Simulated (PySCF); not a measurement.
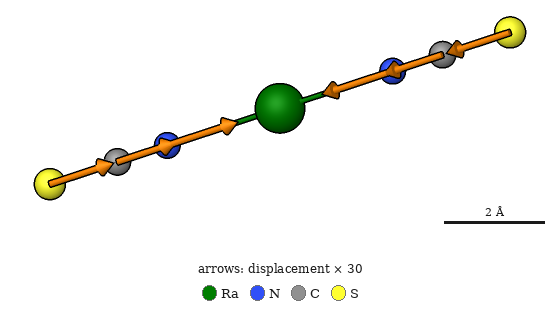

A relaxation of RaC2N2S2. The starting structure is drawn; orange arrows show the displacements, magnified 30 times. The two geometries are superimposed by the best rigid fit.

Style: ball-and-stick. Shown at a tilt.

Computed with PySCF 2.14.0, RKS B3LYP, Ra CRENBL with ECP78, N def2-SVP, C def2-SVP, S def2-SVP; non-relativistic Hamiltonian with scalar-relativistic core potentials; density fitting. (symmetry kept (D∞h))

> What did the optimiser do to the structure, and how much energy did it gain?

After 4 geometry steps the energy has fallen by 3.22 kJ/mol. Largest force component: 1.3 eV/Å at the start, 0.0019 eV/Å at the end. The largest moves after the best rigid fit, 0.057 Å, are those of N atoms. Largest moves by element: N 0.057 Å, S 0.052 Å, C 0.048 Å. Ra stays in place. Some distances before and after: N–Ra 2.688 → 2.631 Å, C–N 1.190 → 1.199 Å. The run took 20 s on 4 threads of Intel(R) Xeon(R) 6975P-C (Granite Rapids) (shared host), peak memory 0.89 GiB.
